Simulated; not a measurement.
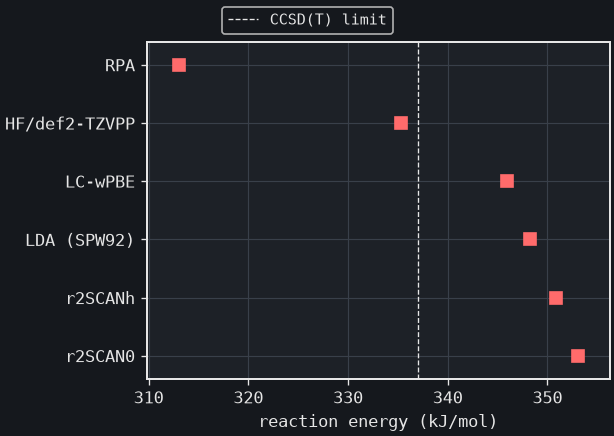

Electronic reaction energy of Si₂H₅SeOF (F[SiH]([SeH])O[SiH3]) → SiH₃SeOF (O[SiH](F)[SeH]) + SiH₂ ([SiH2]) [singlet] (SMILES in brackets) at several levels (functionals in def2-TZVPP unless a basis is named), isolated molecules at PBE0-D4 triple-zeta geometries, minima by their frequencies, no zero-point or thermal terms. The line is frozen-core CCSD(T) at the basis limit (MP2 extrapolated from triple and quadruple zeta, plus CCSD(T) less MP2 in a smaller set). RPA holds a correlation term that converges slowly with the basis, so part of the distance to the limit is basis error. The limit lies 7.5 kJ/mol from CCSD(T)/def2-TZVPP, so the line itself is uncertain by a part of that.

What range do the values span, the line included?

Answer. From 313.0 kJ/mol (RPA) to 353.0 kJ/mol (r2SCAN0).

What do zero-point energy and temperature add?

Answer. Zero-point change −10.9 kJ/mol; at 298.15 K and 1 bar the CCSD(T) limit plus thermal terms gives an enthalpy of reaction of 329.4 and a free energy of 289.5 kJ/mol (harmonic PBE0-D4 modes, ideal gas).

Known limits of this run: no scalar relativity up to krypton; outer-core shells are correlated without core-valence functions, which makes the correlated values less sure; one conformer of each flexible molecule.
